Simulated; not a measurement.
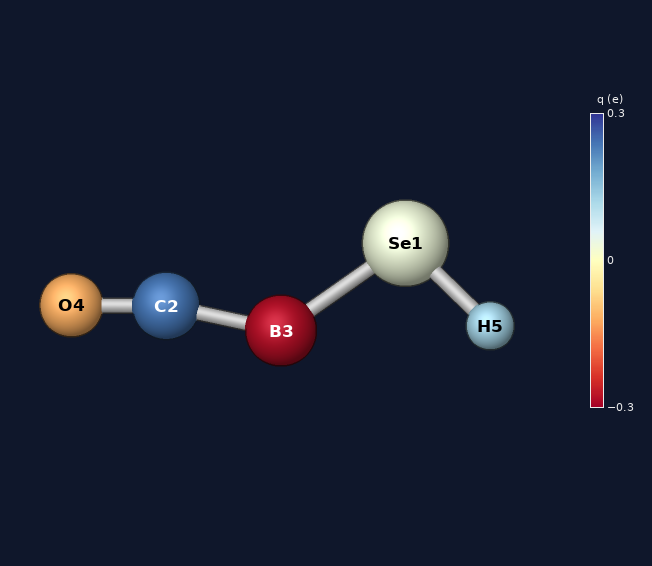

Atoms are coloured by their Mulliken charges. Computed geometry: PBE0-D4/def2-TZVP optimisation. No frequency run is at hand to confirm it as a minimum. Method: RKS PBE0-D4/def2-TZVP.

Which atom carries the highest charge (most positive or least negative)?

C2 (0.24 e).

And the lowest?

B3 (−0.28 e).

List the Mulliken charges.

```json
{"atom": "Se1", "value (e)": "0.03"}
{"atom": "C2", "value (e)": "0.24"}
{"atom": "B3", "value (e)": "−0.28"}
{"atom": "O4", "value (e)": "−0.12"}
{"atom": "H5", "value (e)": "0.13"}
```

Mulliken values depend strongly on the basis set and can even reverse the polarity of a bond.

Run time: the PBE0-D4/def2-TZVP run behind this (5 atoms in its input) took 83 s (wall time) on 2 threads of Arm Neoverse V1. The host was shared, and the program was a development build.
